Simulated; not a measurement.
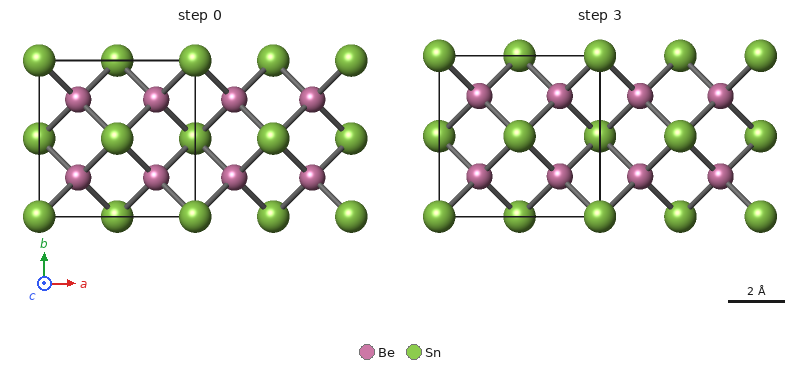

The structure of a crystal of Be$_{2}$Sn (a generated structure, set up in Fm-3m) (coarse preliminary run) before (left) and after (right) a relaxation, at one scale.

A ball-and-stick model of the conventional cell (4 times the calculation's cell), repeated 2 × 1 × 1 with one cell outlined, seen along the c axis. Lengths and directions refer to the drawn axes.

Level of theory: DFT PBEsol, scalar-relativistic, plane waves, PAW.

The input:
```yaml
crystal:
  lattice:
    - [0.0, 2.7949749535, 2.7949749535]
    - [2.7949749535, 0.0, 2.7949749535]
    - [2.7949749535, 2.7949749535, 0.0]
  atoms:
    - { symbol: Be, position: [0.75, 0.75, 0.75] }
    - { symbol: Be, position: [0.25, 0.25, 0.25] }
    - { symbol: Sn, position: [0.0, 0.0, 0.0] }
basis:
  ecutwfc: 420
kpoints:
  mp_grid: { grid: [6, 6, 6] }
hamiltonian:
  xc: pbesol
scf:
  occupations: { method: gaussian, width: 0.1 }
output:
  forces: true
  stress: true
  eigenvalues: true
relax:
  adjacent_minimum: "off"
  f_tol: 0.05
  max_steps: 80
  cell: { stress_tol: 0.5 }
```

### Describe what moved and what it gained.

The atoms keep their places relative to the cell (all moves are under 0.005 Å). The volume changes by +9.4 %, with a = b = c 5.590 → 5.760 Å (+3.0 %). Near-neighbour distances that change, for instance: Be1–Sn3 2.421 → 2.494 Å. The space group stays Fm-3m (No. 225). The energy falls by 31.2 meV per atom in 2 accepted moves (3 points after the start). All forces vanish by symmetry, so only the cell relaxes. The pressure goes from 8.02 to −0.10 GPa. At 1 point the geometry stayed and the basis and grid were re-selected for the new cell (energy shift of 0.3 meV per atom at most each time). The run took of the order of 4 core-seconds on a shared host.
